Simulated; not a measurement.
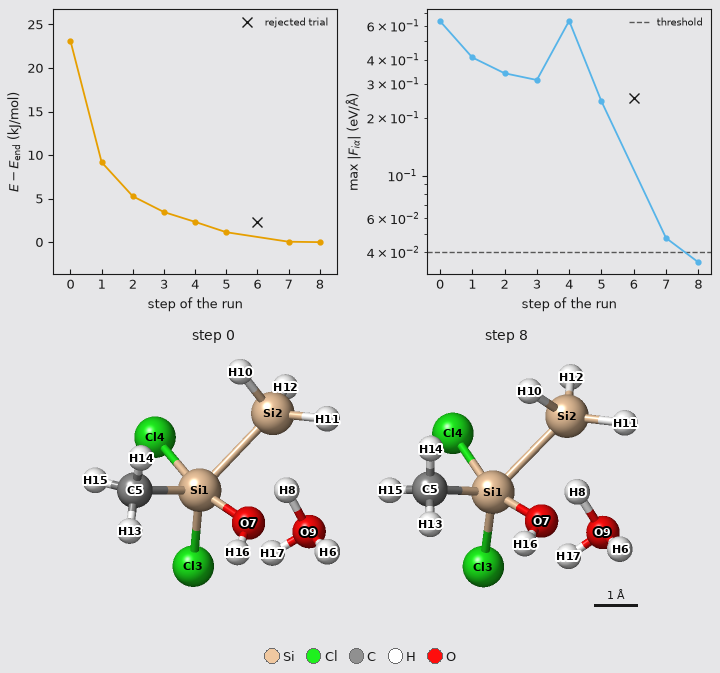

First and last geometry of a constrained relaxation of CH10Cl2O2Si2, with the history of the run. Style: ball-and-stick. Shown at a tilt.

The reaction that was planned forms Si1–O7, H6–O9, Si2–H8 and breaks Si1–Si2, H6–O7, H8–O9 (atoms numbered from 1 in input order).

The calculation used an electronic-structure code, RKS PBE0-D4/def2-SVP.

Input file:
```yaml
crystal:
  periodic: [false, false, false]
  atoms:
    - {symbol: Si, position_ang: [-0.410400, 0.473100, 0.158600]}
    - {symbol: Si, position_ang: [1.947400, -0.028800, -0.464700]}
    - {symbol: Cl, position_ang: [-2.206800, -0.055900, -1.066000]}
    - {symbol: Cl, position_ang: [-0.071100, 2.269600, -1.178700]}
    - {symbol: C, position_ang: [-0.988600, 1.540900, 1.638600]}
    - {symbol: H, position_ang: [-0.297700, -2.646400, -1.177700]}
    - {symbol: O, position_ang: [-0.379100, -1.061200, 0.880800]}
    - {symbol: H, position_ang: [0.451300, -1.075300, -1.204400]}
    - {symbol: O, position_ang: [-0.200600, -1.914600, -1.804800]}
    - {symbol: H, position_ang: [2.524800, 0.966200, 0.437500]}
    - {symbol: H, position_ang: [2.562200, -1.298700, -0.028700]}
    - {symbol: H, position_ang: [2.441700, 0.271300, -1.808400]}
    - {symbol: H, position_ang: [-1.801200, 1.066900, 2.186700]}
    - {symbol: H, position_ang: [-0.159800, 1.661300, 2.331300]}
    - {symbol: H, position_ang: [-1.313000, 2.533200, 1.342800]}
    - {symbol: H, position_ang: [-1.014000, -1.302200, 1.557100]}
    - {symbol: H, position_ang: [-1.084900, -1.399400, -1.800100]}
basis:
  gaussian: {orbitals: def2-SVP}
hamiltonian: {xc: pbe0, dispersion: d4}
relax: {f_tol: 0.04, max_steps: 150, escape_saddle: false, constraints: [{distance: [0, 6]}, {distance: [5, 8]}, {distance: [1, 7]}, {distance: [0, 1]}, {distance: [5, 6]}, {distance: [7, 8]}]}
```

Launched with:
```bash
dft run in.yaml --threads 4 --pin off --events-out ev --progress --plain --max-ram 66560MiB --backend cuda --devices 0, --max-vram 37GiB
```

Question: Did the run converge, and what did it change?

Answer: It converged. The energy falls by 23.1 kJ/mol in 7 accepted moves (8 points after the start). Largest force component left free by the constraints: 0.64 eV/Å at the start, 0.035 eV/Å at the end. The line search rejected the trial step at point 6 of the run, counted from 0. H10 moves most after the best rigid fit: 0.53 Å. Largest moves by element: H 0.53 Å, Cl 0.16 Å, Si 0.07 Å, C 0.07 Å, O 0.06 Å. Near-neighbour distances that change, for instance: Cl3–H17 1.898 → 2.036 Å, Si1–Cl3 2.238 → 2.183 Å, Si1–Cl4 2.265 → 2.217 Å, Si2–H10 1.462 → 1.499 Å. Bond angles that change, for instance: Si1–Si2–H10 94.7° → 79.9°, Si1–O7–H16 121.0° → 113.5°, Cl3–Si1–O7 91.9° → 96.9°. The run took about 14 s of wall time on a shared GPU.

Hardware: one NVIDIA H100 GPU, with 4 threads of AMD EPYC 7R13. The host and GPU were shared with other jobs. The program was a development build.
